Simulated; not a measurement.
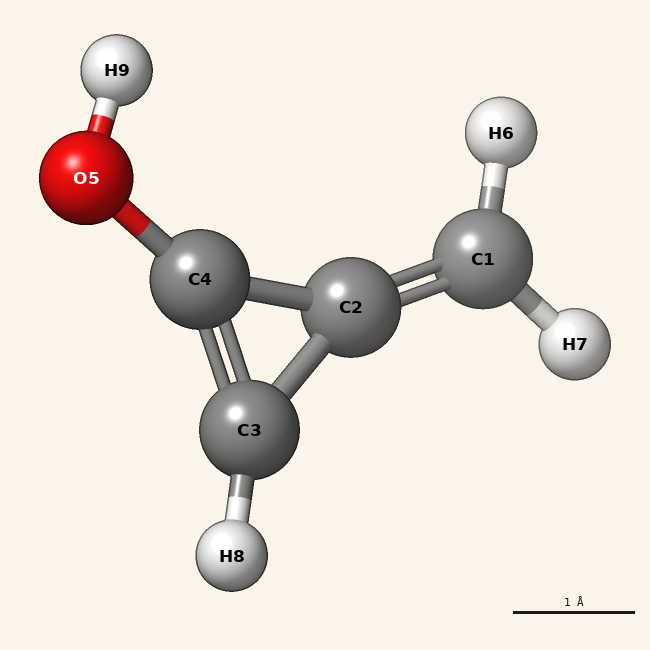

The computed structure is the end point of a PBE0-D4/def2-TZVP optimisation.

Describe the coordination of atom 1.

C1 has 3 neighbours (C2 at 1.33, H6 at 1.08, H7 at 1.08 Å); the arrangement is trigonal planar.

What is the geometry at O5?

O5 has 2 neighbours (C4 at 1.32, H9 at 0.96 Å); the arrangement is bent.

What is the dihedral angle C2–C3–C4–O5?

180° in size, that is anti.

Time and hardware: the PBE0-D4/def2-TZVP relaxation behind this (9 atoms in its input) took 21 s (wall time) on 2 threads of Arm Neoverse V2. The host was shared, so the time is rough. The program was a development build.
